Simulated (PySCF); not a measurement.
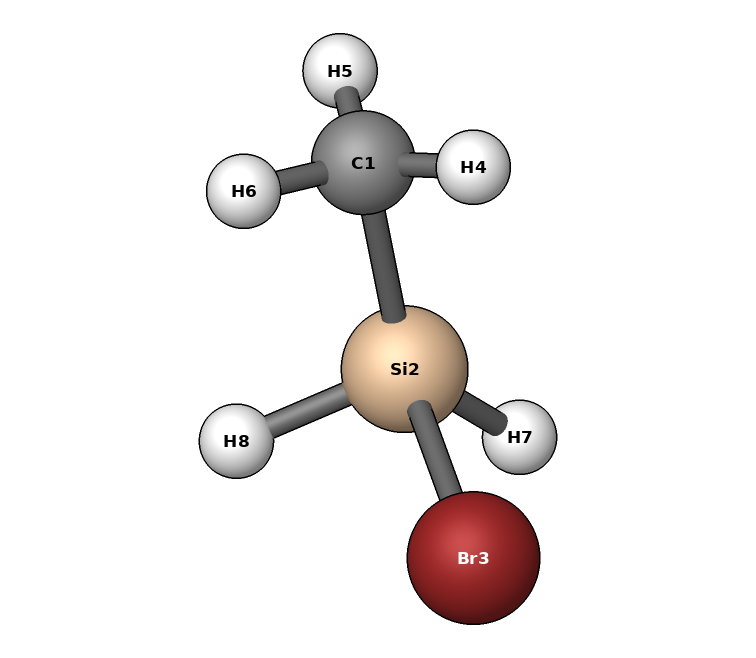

Geometry: a frame of a GFN2-xTB molecular-dynamics simulation, not a minimum. Properties computed with GIAO PBE0/pcSseg-1 NMR shielding, non-relativistic, gas phase (PySCF 2.14.0). Principal shieldings σ11 ≤ σ22 ≤ σ33, span Ω = σ33 − σ11, skew κ = 3(σiso − σ22)/Ω.

Give the shielding tensors of the C atoms.

| atom | σ11 | σ22 | σ33 | σiso | Ω | κ |
| --- | --- | --- | --- | --- | --- | --- |
| C1 | 157.4 | 171.1 | 190.5 | 173.0 | 33.1 | 0.17 |

Shieldings and span in ppm.

Cost: the PBE0/pcSseg-1 NMR shielding run behind this (8 atoms in its input) took 6 s (wall time) on one thread (processor not recorded).
